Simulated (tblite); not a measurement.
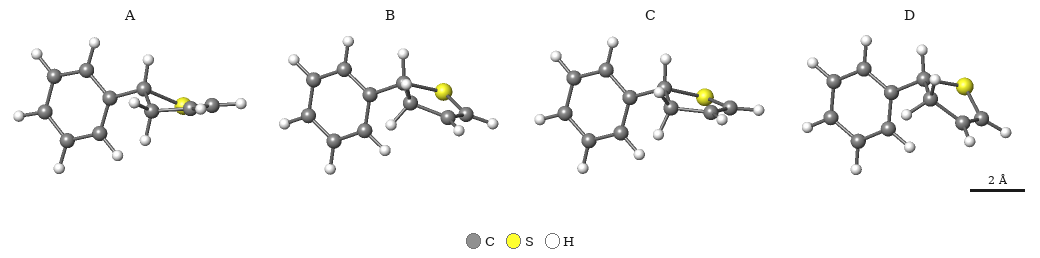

4 geometries from one relaxation of C10H10S, in shuffled order. A ball-and-stick model, seen at a tilt.

Method: GFN2-xTB geometry optimisation, gas phase (tblite 0.8.0). 

**Order the frames from highest to lowest energy.**

A, C, B, D. They are steps 0, 37, 56, 103, at +12.4 kcal/mol, +1.32 kcal/mol, +0.40 kcal/mol relative to the last. The largest moves after the best rigid fit, 1.36 Å, are those of H atoms. By element the largest moves are H 1.36 Å, S 0.73 Å, C 0.69 Å. Some distances before and after: C–S 1.804 → 1.747 Å, C–C 1.460 → 1.500 Å, C–H 1.126 → 1.093 Å, C–H 1.102 → 1.080 Å. Among the angles between lasting bonds that change: S–C–C 94.9° → 106.9°, S–C–H 127.8° → 117.1°, C–C–S 106.1° → 115.2°. Groups turn about C–C by about 60°, C–S by about 50°, C–C by about 45°. Over 103 geometry steps the energy falls by 12.4 kcal/mol. Cost: 0.77 s on 1 thread of Arm Neoverse V2 (shared host).
